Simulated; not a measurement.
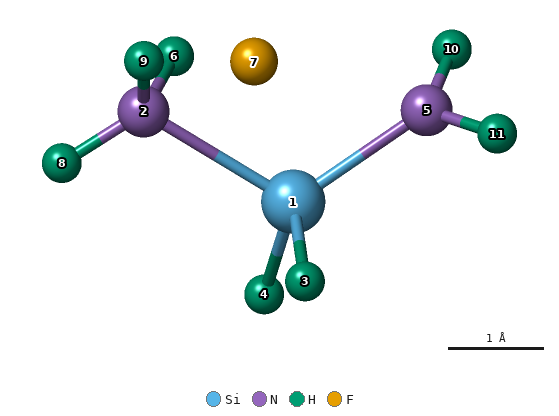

Fig. 1: The structure as given in the input (ball-and-stick view, seen at a tilt; atoms are numbered from 1 in the order of the input). Bond lengths as drawn: H–N 1.01 to 1.23 Å, H–Si 1.48 to 1.50 Å and N–Si 1.71 to 1.87 Å.

**Run report: SiN2H7F, molecular dynamics (part 1 of 3)**

- system: SiN2H7F
- method: RKS B3LYP/6-31G*

It belongs to a series of runs on one base structure; here: dynamics from the highest image of the converged band. Figures and captions count atoms from 1; the log counts them from 0 in places.

## Output
```
Engine: dft, aarch64-unknown-linux-gnu
Functional definition: B3LYP
  parameter a0 = 0.2
  parameter ax = 0.72
  parameter ac = 0.81
  exchange = (1 - a0 - ax)*slater_x + ax*b88_x + a0*exact_x
  correlation = (1 - ac)*vwn_rpa_c + ac*lyp_c
871 factors; integrals over basis functions are off by at most 4.9e-4 eV
mean field evaluation 1: about -13679.6136 eV, gradient 7.3e1 eV
mean field evaluation 2: about -13667.7820 eV, gradient 1.0e2 eV
mean field evaluation 4: about -13689.4261 eV, gradient 5.3e0 eV
mean field evaluation 8: about -13689.4954 eV, gradient 6.4e-2 eV
mean field -13689.49541488 eV, -503.0796774235 hartree, gradient 6.2e-5 eV, S^2 0.000000; 0 other end points of the search recorded, 0 dependent functions left out
the calculation of the forces begins
reference -13689.49562970 eV, -503.0796853181 hartree; 22, 22 occupied and 56, 56 virtual orbitals, 871 factors
md step     0: t =     0.00 fs  T =   100.0 K  F+E_penalty+E_count = -13689.49541488 eV  E_kin = 0.116334 eV  conserved = -13689.37908088 eV  (23 SCF iters)
these checks for a lower state are left out or cut short: starts, cluster_reference, orbital_swaps, neighbouring_geometries, increment
871 factors; integrals over basis functions are off by at most 4.9e-4 eV
mean field evaluation 16: about -13689.4779 eV, gradient 1.3e-3 eV
mean field -13689.49341145 eV, -503.0796037989 hartree, gradient 5.8e-5 eV, S^2 0.000000; 0 other end points of the search recorded, 0 dependent functions left out
the calculation of the forces begins
reference -13689.49362622 eV, -503.0796116916 hartree; 22, 22 occupied and 56, 56 virtual orbitals, 871 factors
md step     1: t =     0.50 fs  T =    98.3 K  F+E_penalty+E_count = -13689.49341145 eV  E_kin = 0.114366 eV  conserved = -13689.37904564 eV  (27 SCF iters)
[... from here on the SCF iterations and repeated set-up lines of each step are left out, up to the last step ...]
md step     2: t =     1.00 fs  T =    93.7 K  F+E_penalty+E_count = -13689.48797143 eV  E_kin = 0.109019 eV  conserved = -13689.37895246 eV  (27 SCF iters)
md step     3: t =     1.50 fs  T =    87.4 K  F+E_penalty+E_count = -13689.48055516 eV  E_kin = 0.101716 eV  conserved = -13689.37883882 eV  (23 SCF iters)
md step     4: t =     2.00 fs  T =    81.0 K  F+E_penalty+E_count = -13689.47294481 eV  E_kin = 0.094197 eV  conserved = -13689.37874760 eV  (23 SCF iters)
md step     5: t =     2.50 fs  T =    75.5 K  F+E_penalty+E_count = -13689.46657592 eV  E_kin = 0.087867 eV  conserved = -13689.37870923 eV  (23 SCF iters)
md step     6: t =     3.00 fs  T =    71.6 K  F+E_penalty+E_count = -13689.46205867 eV  E_kin = 0.083328 eV  conserved = -13689.37873111 eV  (23 SCF iters)
md step     7: t =     3.50 fs  T =    69.0 K  F+E_penalty+E_count = -13689.45906248 eV  E_kin = 0.080267 eV  conserved = -13689.37879573 eV  (24 SCF iters)
md step     8: t =     4.00 fs  T =    66.8 K  F+E_penalty+E_count = -13689.45658907 eV  E_kin = 0.077720 eV  conserved = -13689.37886904 eV  (24 SCF iters)
md step     9: t =     4.50 fs  T =    64.1 K  F+E_penalty+E_count = -13689.45350531 eV  E_kin = 0.074591 eV  conserved = -13689.37891467 eV  (24 SCF iters)
md step    10: t =     5.00 fs  T =    60.3 K  F+E_penalty+E_count = -13689.44911043 eV  E_kin = 0.070201 eV  conserved = -13689.37890946 eV  (23 SCF iters)
md step    11: t =     5.50 fs  T =    55.6 K  F+E_penalty+E_count = -13689.44349360 eV  E_kin = 0.064639 eV  conserved = -13689.37885449 eV  (23 SCF iters)
md step    12: t =     6.00 fs  T =    50.5 K  F+E_penalty+E_count = -13689.43751047 eV  E_kin = 0.058734 eV  conserved = -13689.37877638 eV  (23 SCF iters)
md step    13: t =     6.50 fs  T =    46.1 K  F+E_penalty+E_count = -13689.43236487 eV  E_kin = 0.053649 eV  conserved = -13689.37871600 eV  (23 SCF iters)
md step    14: t =     7.00 fs  T =    43.2 K  F+E_penalty+E_count = -13689.42897930 eV  E_kin = 0.050272 eV  conserved = -13689.37870713 eV  (23 SCF iters)
md step    15: t =     7.50 fs  T =    41.9 K  F+E_penalty+E_count = -13689.42747966 eV  E_kin = 0.048723 eV  conserved = -13689.37875679 eV  (23 SCF iters)
md step    16: t =     8.00 fs  T =    41.5 K  F+E_penalty+E_count = -13689.42709023 eV  E_kin = 0.048250 eV  conserved = -13689.37884013 eV  (22 SCF iters)
md step    17: t =     8.50 fs  T =    40.9 K  F+E_penalty+E_count = -13689.42651722 eV  E_kin = 0.047604 eV  conserved = -13689.37891351 eV  (23 SCF iters)
md step    18: t =     9.00 fs  T =    39.3 K  F+E_penalty+E_count = -13689.42462174 eV  E_kin = 0.045684 eV  conserved = -13689.37893745 eV  (23 SCF iters)
md step    19: t =     9.50 fs  T =    36.2 K  F+E_penalty+E_count = -13689.42102693 eV  E_kin = 0.042130 eV  conserved = -13689.37889719 eV  (25 SCF iters)
md step    20: t =    10.00 fs  T =    32.3 K  F+E_penalty+E_count = -13689.41635178 eV  E_kin = 0.037544 eV  conserved = -13689.37880806 eV  (23 SCF iters)
md step    21: t =    10.50 fs  T =    28.6 K  F+E_penalty+E_count = -13689.41197567 eV  E_kin = 0.033268 eV  conserved = -13689.37870758 eV  (22 SCF iters)
md step    22: t =    11.00 fs  T =    26.5 K  F+E_penalty+E_count = -13689.40946030 eV  E_kin = 0.030823 eV  conserved = -13689.37863735 eV  (21 SCF iters)
md step    23: t =    11.50 fs  T =    26.9 K  F+E_penalty+E_count = -13689.40990115 eV  E_kin = 0.031276 eV  conserved = -13689.37862539 eV  (22 SCF iters)
md step    24: t =    12.00 fs  T =    29.9 K  F+E_penalty+E_count = -13689.41348607 eV  E_kin = 0.034810 eV  conserved = -13689.37867573 eV  (23 SCF iters)
md step    25: t =    12.50 fs  T =    35.0 K  F+E_penalty+E_count = -13689.41943021 eV  E_kin = 0.040662 eV  conserved = -13689.37876788 eV  (23 SCF iters)
md step    26: t =    13.00 fs  T =    40.8 K  F+E_penalty+E_count = -13689.42629478 eV  E_kin = 0.047429 eV  conserved = -13689.37886613 eV  (23 SCF iters)
md step    27: t =    13.50 fs  T =    46.1 K  F+E_penalty+E_count = -13689.43254661 eV  E_kin = 0.053613 eV  conserved = -13689.37893373 eV  (23 SCF iters)
md step    28: t =    14.00 fs  T =    50.0 K  F+E_penalty+E_count = -13689.43713426 eV  E_kin = 0.058187 eV  conserved = -13689.37894721 eV  (23 SCF iters)
md step    29: t =    14.50 fs  T =    52.4 K  F+E_penalty+E_count = -13689.43985296 eV  E_kin = 0.060947 eV  conserved = -13689.37890626 eV  (22 SCF iters)
md step    30: t =    15.00 fs  T =    53.7 K  F+E_penalty+E_count = -13689.44134472 eV  E_kin = 0.062510 eV  conserved = -13689.37883500 eV  (23 SCF iters)
md step    31: t =    15.50 fs  T =    55.0 K  F+E_penalty+E_count = -13689.44271955 eV  E_kin = 0.063948 eV  conserved = -13689.37877187 eV  (23 SCF iters)
md step    32: t =    16.00 fs  T =    56.9 K  F+E_penalty+E_count = -13689.44495897 eV  E_kin = 0.066208 eV  conserved = -13689.37875081 eV  (23 SCF iters)
md step    33: t =    16.50 fs  T =    59.8 K  F+E_penalty+E_count = -13689.44839279 eV  E_kin = 0.069610 eV  conserved = -13689.37878296 eV  (23 SCF iters)
md step    34: t =    17.00 fs  T =    63.3 K  F+E_penalty+E_count = -13689.45252818 eV  E_kin = 0.073678 eV  conserved = -13689.37885009 eV  (23 SCF iters)
md step    35: t =    17.50 fs  T =    66.5 K  F+E_penalty+E_count = -13689.45633011 eV  E_kin = 0.077416 eV  conserved = -13689.37891452 eV  (23 SCF iters)
md step    36: t =    18.00 fs  T =    68.6 K  F+E_penalty+E_count = -13689.45879995 eV  E_kin = 0.079860 eV  conserved = -13689.37893994 eV  (23 SCF iters)
md step    37: t =    18.50 fs  T =    69.3 K  F+E_penalty+E_count = -13689.45953536 eV  E_kin = 0.080625 eV  conserved = -13689.37891066 eV  (22 SCF iters)
md step    38: t =    19.00 fs  T =    68.9 K  F+E_penalty+E_count = -13689.45897653 eV  E_kin = 0.080138 eV  conserved = -13689.37883890 eV  (23 SCF iters)
md step    39: t =    19.50 fs  T =    68.3 K  F+E_penalty+E_count = -13689.45822321 eV  E_kin = 0.079466 eV  conserved = -13689.37875767 eV  (22 SCF iters)
md step    40: t =    20.00 fs  T =    68.6 K  F+E_penalty+E_count = -13689.45852752 eV  E_kin = 0.079823 eV  conserved = -13689.37870441 eV  (23 SCF iters)
md step    41: t =    20.50 fs  T =    70.5 K  F+E_penalty+E_count = -13689.46071448 eV  E_kin = 0.082011 eV  conserved = -13689.37870370 eV  (23 SCF iters)
md step    42: t =    21.00 fs  T =    74.0 K  F+E_penalty+E_count = -13689.46479727 eV  E_kin = 0.086040 eV  conserved = -13689.37875709 eV  (25 SCF iters)
md step    43: t =    21.50 fs  T =    78.3 K  F+E_penalty+E_count = -13689.46994791 eV  E_kin = 0.091104 eV  conserved = -13689.37884376 eV  (23 SCF iters)
md step    44: t =    22.00 fs  T =    82.4 K  F+E_penalty+E_count = -13689.47482047 eV  E_kin = 0.095891 eV  conserved = -13689.37892959 eV  (24 SCF iters)
md step    45: t =    22.50 fs  T =    85.2 K  F+E_penalty+E_count = -13689.47808548 eV  E_kin = 0.099105 eV  conserved = -13689.37898054 eV  (24 SCF iters)
md step    46: t =    23.00 fs  T =    85.9 K  F+E_penalty+E_count = -13689.47896332 eV  E_kin = 0.099988 eV  conserved = -13689.37897523 eV  (24 SCF iters)
md step    47: t =    23.50 fs  T =    84.8 K  F+E_penalty+E_count = -13689.47755247 eV  E_kin = 0.098638 eV  conserved = -13689.37891437 eV  (24 SCF iters)
md step    48: t =    24.00 fs  T =    82.5 K  F+E_penalty+E_count = -13689.47481511 eV  E_kin = 0.095994 eV  conserved = -13689.37882156 eV  (23 SCF iters)
md step    49: t =    24.50 fs  T =    80.3 K  F+E_penalty+E_count = -13689.47220773 eV  E_kin = 0.093473 eV  conserved = -13689.37873430 eV  (24 SCF iters)
md step    50: t =    25.00 fs  T =    79.4 K  F+E_penalty+E_count = -13689.47109605 eV  E_kin = 0.092408 eV  conserved = -13689.37868796 eV  (24 SCF iters)
md step    51: t =    25.50 fs  T =    80.4 K  F+E_penalty+E_count = -13689.47220961 eV  E_kin = 0.093511 eV  conserved = -13689.37869817 eV  (24 SCF iters)
md step    52: t =    26.00 fs  T =    83.1 K  F+E_penalty+E_count = -13689.47540138 eV  E_kin = 0.096648 eV  conserved = -13689.37875292 eV  (24 SCF iters)
md step    53: t =    26.50 fs  T =    86.8 K  F+E_penalty+E_count = -13689.47983339 eV  E_kin = 0.101014 eV  conserved = -13689.37881892 eV  (24 SCF iters)
md step    54: t =    27.00 fs  T =    90.8 K  F+E_penalty+E_count = -13689.48448794 eV  E_kin = 0.105628 eV  conserved = -13689.37885979 eV  (24 SCF iters)
md step    55: t =    27.50 fs  T =    94.4 K  F+E_penalty+E_count = -13689.48872901 eV  E_kin = 0.109874 eV  conserved = -13689.37885492 eV  (23 SCF iters)
md step    56: t =    28.00 fs  T =    97.8 K  F+E_penalty+E_count = -13689.49262250 eV  E_kin = 0.113813 eV  conserved = -13689.37880940 eV  (23 SCF iters)
md step    57: t =    28.50 fs  T =   101.5 K  F+E_penalty+E_count = -13689.49686273 eV  E_kin = 0.118113 eV  conserved = -13689.37874948 eV  (23 SCF iters)
md step    58: t =    29.00 fs  T =   106.3 K  F+E_penalty+E_count = -13689.50236655 eV  E_kin = 0.123657 eV  conserved = -13689.37870908 eV  (24 SCF iters)
md step    59: t =    29.50 fs  T =   112.6 K  F+E_penalty+E_count = -13689.50975417 eV  E_kin = 0.131042 eV  conserved = -13689.37871175 eV  (24 SCF iters)
md step    60: t =    30.00 fs  T =   120.5 K  F+E_penalty+E_count = -13689.51898058 eV  E_kin = 0.140220 eV  conserved = -13689.37876069 eV  (23 SCF iters)
md step    61: t =    30.50 fs  T =   129.3 K  F+E_penalty+E_count = -13689.52928305 eV  E_kin = 0.150445 eV  conserved = -13689.37883815 eV  (24 SCF iters)
md step    62: t =    31.00 fs  T =   138.0 K  F+E_penalty+E_count = -13689.53945665 eV  E_kin = 0.160543 eV  conserved = -13689.37891371 eV  (24 SCF iters)
md step    63: t =    31.50 fs  T =   145.6 K  F+E_penalty+E_count = -13689.54832958 eV  E_kin = 0.169373 eV  conserved = -13689.37895686 eV  (24 SCF iters)
md step    64: t =    32.00 fs  T =   151.5 K  F+E_penalty+E_count = -13689.55524040 eV  E_kin = 0.176291 eV  conserved = -13689.37894896 eV  (26 SCF iters)
md step    65: t =    32.50 fs  T =   156.0 K  F+E_penalty+E_count = -13689.56032702 eV  E_kin = 0.181436 eV  conserved = -13689.37889127 eV  (24 SCF iters)
md step    66: t =    33.00 fs  T =   159.6 K  F+E_penalty+E_count = -13689.56450426 eV  E_kin = 0.185699 eV  conserved = -13689.37880531 eV  (24 SCF iters)
md step    67: t =    33.50 fs  T =   163.7 K  F+E_penalty+E_count = -13689.56912409 eV  E_kin = 0.190399 eV  conserved = -13689.37872504 eV  (24 SCF iters)
md step    68: t =    34.00 fs  T =   169.1 K  F+E_penalty+E_count = -13689.57544559 eV  E_kin = 0.196763 eV  conserved = -13689.37868243 eV  (24 SCF iters)
md step    69: t =    34.50 fs  T =   176.6 K  F+E_penalty+E_count = -13689.58414222 eV  E_kin = 0.205450 eV  conserved = -13689.37869205 eV  (24 SCF iters)
md step    70: t =    35.00 fs  T =   186.0 K  F+E_penalty+E_count = -13689.59507716 eV  E_kin = 0.216333 eV  conserved = -13689.37874453 eV  (24 SCF iters)
md step    71: t =    35.50 fs  T =   196.5 K  F+E_penalty+E_count = -13689.60745058 eV  E_kin = 0.228640 eV  conserved = -13689.37881081 eV  (24 SCF iters)
md step    72: t =    36.00 fs  T =   207.5 K  F+E_penalty+E_count = -13689.62024104 eV  E_kin = 0.241383 eV  conserved = -13689.37885844 eV  (24 SCF iters)
md step    73: t =    36.50 fs  T =   218.2 K  F+E_penalty+E_count = -13689.63270865 eV  E_kin = 0.253841 eV  conserved = -13689.37886733 eV  (24 SCF iters)
md step    74: t =    37.00 fs  T =   228.5 K  F+E_penalty+E_count = -13689.64471139 eV  E_kin = 0.265874 eV  conserved = -13689.37883754 eV  (24 SCF iters)
md step    75: t =    37.50 fs  T =   238.9 K  F+E_penalty+E_count = -13689.65669948 eV  E_kin = 0.277911 eV  conserved = -13689.37878885 eV  (24 SCF iters)
md step    76: t =    38.00 fs  T =   249.9 K  F+E_penalty+E_count = -13689.66941621 eV  E_kin = 0.290668 eV  conserved = -13689.37874820 eV  (23 SCF iters)
md step    77: t =    38.50 fs  T =   262.0 K  F+E_penalty+E_count = -13689.68348398 eV  E_kin = 0.304748 eV  conserved = -13689.37873591 eV  (24 SCF iters)
md step    78: t =    39.00 fs  T =   275.4 K  F+E_penalty+E_count = -13689.69908663 eV  E_kin = 0.320329 eV  conserved = -13689.37875753 eV  (24 SCF iters)
md step    79: t =    39.50 fs  T =   289.8 K  F+E_penalty+E_count = -13689.71588582 eV  E_kin = 0.337084 eV  conserved = -13689.37880208 eV  (24 SCF iters)
md step    80: t =    40.00 fs  T =   304.6 K  F+E_penalty+E_count = -13689.73319070 eV  E_kin = 0.354342 eV  conserved = -13689.37884833 eV  (24 SCF iters)
md step    81: t =    40.50 fs  T =   319.3 K  F+E_penalty+E_count = -13689.75028717 eV  E_kin = 0.371413 eV  conserved = -13689.37887443 eV  (24 SCF iters)
md step    82: t =    41.00 fs  T =   333.4 K  F+E_penalty+E_count = -13689.76677870 eV  E_kin = 0.387911 eV  conserved = -13689.37886722 eV  (23 SCF iters)
md step    83: t =    41.50 fs  T =   347.2 K  F+E_penalty+E_count = -13689.78279150 eV  E_kin = 0.403963 eV  conserved = -13689.37882812 eV  (24 SCF iters)
md step    84: t =    42.00 fs  T =   361.2 K  F+E_penalty+E_count = -13689.79894885 eV  E_kin = 0.420175 eV  conserved = -13689.37877375 eV  (24 SCF iters)
md step    85: t =    42.50 fs  T =   376.0 K  F+E_penalty+E_count = -13689.81610901 eV  E_kin = 0.437380 eV  conserved = -13689.37872919 eV  (24 SCF iters)
md step    86: t =    43.00 fs  T =   392.2 K  F+E_penalty+E_count = -13689.83497087 eV  E_kin = 0.456253 eV  conserved = -13689.37871808 eV  (25 SCF iters)
md step    87: t =    43.50 fs  T =   410.0 K  F+E_penalty+E_count = -13689.85571900 eV  E_kin = 0.476970 eV  conserved = -13689.37874917 eV  (24 SCF iters)
md step    88: t =    44.00 fs  T =   429.0 K  F+E_penalty+E_count = -13689.87788427 eV  E_kin = 0.499071 eV  conserved = -13689.37881358 eV  (23 SCF iters)
md step    89: t =    44.50 fs  T =   448.4 K  F+E_penalty+E_count = -13689.90048271 eV  E_kin = 0.521594 eV  conserved = -13689.37888881 eV  (23 SCF iters)
md step    90: t =    45.00 fs  T =   467.1 K  F+E_penalty+E_count = -13689.92236617 eV  E_kin = 0.543417 eV  conserved = -13689.37894917 eV  (26 SCF iters)
md step    91: t =    45.50 fs  T =   484.5 K  F+E_penalty+E_count = -13689.94261859 eV  E_kin = 0.563640 eV  conserved = -13689.37897833 eV  (24 SCF iters)
md step    92: t =    46.00 fs  T =   500.1 K  F+E_penalty+E_count = -13689.96081605 eV  E_kin = 0.581841 eV  conserved = -13689.37897477 eV  (25 SCF iters)
md step    93: t =    46.50 fs  T =   514.1 K  F+E_penalty+E_count = -13689.97705142 eV  E_kin = 0.598100 eV  conserved = -13689.37895152 eV  (25 SCF iters)
md step    94: t =    47.00 fs  T =   526.8 K  F+E_penalty+E_count = -13689.99173640 eV  E_kin = 0.612808 eV  conserved = -13689.37892805 eV  (24 SCF iters)
md step    95: t =    47.50 fs  T =   538.4 K  F+E_penalty+E_count = -13690.00529876 eV  E_kin = 0.626378 eV  conserved = -13689.37892108 eV  (25 SCF iters)
md step    96: t =    48.00 fs  T =   549.3 K  F+E_penalty+E_count = -13690.01792113 eV  E_kin = 0.638984 eV  conserved = -13689.37893693 eV  (25 SCF iters)
md step    97: t =    48.50 fs  T =   559.1 K  F+E_penalty+E_count = -13690.02943287 eV  E_kin = 0.650462 eV  conserved = -13689.37897113 eV  (26 SCF iters)
md step    98: t =    49.00 fs  T =   567.7 K  F+E_penalty+E_count = -13690.03938073 eV  E_kin = 0.660370 eV  conserved = -13689.37901037 eV  (26 SCF iters)
md step    99: t =    49.50 fs  T =   574.4 K  F+E_penalty+E_count = -13690.04723668 eV  E_kin = 0.668199 eV  conserved = -13689.37903805 eV  (26 SCF iters)
md step   100: t =    50.00 fs  T =   579.0 K  F+E_penalty+E_count = -13690.05264985 eV  E_kin = 0.673607 eV  conserved = -13689.37904271 eV  (27 SCF iters)
md step   101: t =    50.50 fs  T =   581.6 K  F+E_penalty+E_count = -13690.05562694 eV  E_kin = 0.676604 eV  conserved = -13689.37902269 eV  (26 SCF iters)
md step   102: t =    51.00 fs  T =   582.4 K  F+E_penalty+E_count = -13690.05655536 eV  E_kin = 0.677566 eV  conserved = -13689.37898921 eV  (25 SCF iters)
md step   103: t =    51.50 fs  T =   582.0 K  F+E_penalty+E_count = -13690.05603714 eV  E_kin = 0.677077 eV  conserved = -13689.37895971 eV  (26 SCF iters)
md step   104: t =    52.00 fs  T =   580.8 K  F+E_penalty+E_count = -13690.05460709 eV  E_kin = 0.675655 eV  conserved = -13689.37895256 eV  (26 SCF iters)
md step   105: t =    52.50 fs  T =   578.9 K  F+E_penalty+E_count = -13690.05245777 eV  E_kin = 0.673482 eV  conserved = -13689.37897557 eV  (26 SCF iters)
md step   106: t =    53.00 fs  T =   576.2 K  F+E_penalty+E_count = -13690.04931727 eV  E_kin = 0.670295 eV  conserved = -13689.37902246 eV  (24 SCF iters)
md step   107: t =    53.50 fs  T =   572.0 K  F+E_penalty+E_count = -13690.04454383 eV  E_kin = 0.665469 eV  conserved = -13689.37907469 eV  (26 SCF iters)
md step   108: t =    54.00 fs  T =   565.9 K  F+E_penalty+E_count = -13690.03740442 eV  E_kin = 0.658294 eV  conserved = -13689.37911089 eV  (26 SCF iters)
md step   109: t =    54.50 fs  T =   557.3 K  F+E_penalty+E_count = -13690.02741102 eV  E_kin = 0.648297 eV  conserved = -13689.37911446 eV  (25 SCF iters)
md step   110: t =    55.00 fs  T =   546.3 K  F+E_penalty+E_count = -13690.01457499 eV  E_kin = 0.635494 eV  conserved = -13689.37908128 eV  (25 SCF iters)
md step   111: t =    55.50 fs  T =   533.3 K  F+E_penalty+E_count = -13689.99947079 eV  E_kin = 0.620450 eV  conserved = -13689.37902076 eV  (26 SCF iters)
md step   112: t =    56.00 fs  T =   519.3 K  F+E_penalty+E_count = -13689.98309352 eV  E_kin = 0.604143 eV  conserved = -13689.37895032 eV  (25 SCF iters)
md step   113: t =    56.50 fs  T =   505.2 K  F+E_penalty+E_count = -13689.96658829 eV  E_kin = 0.587700 eV  conserved = -13689.37888789 eV  (25 SCF iters)
```

Cost: the B3LYP/6-31G* dynamics run behind this (11 atoms in its input) took 4.5 min of wall time on 2 threads of Arm Neoverse V2, with a peak memory of 0.15 GiB. The command was `dft run input.yaml --threads 2 --pin off --max-ram 3072MiB --backend cpu --events-out ev --progress --plain --runs-dir out`. The host was shared, and the program was a development build.
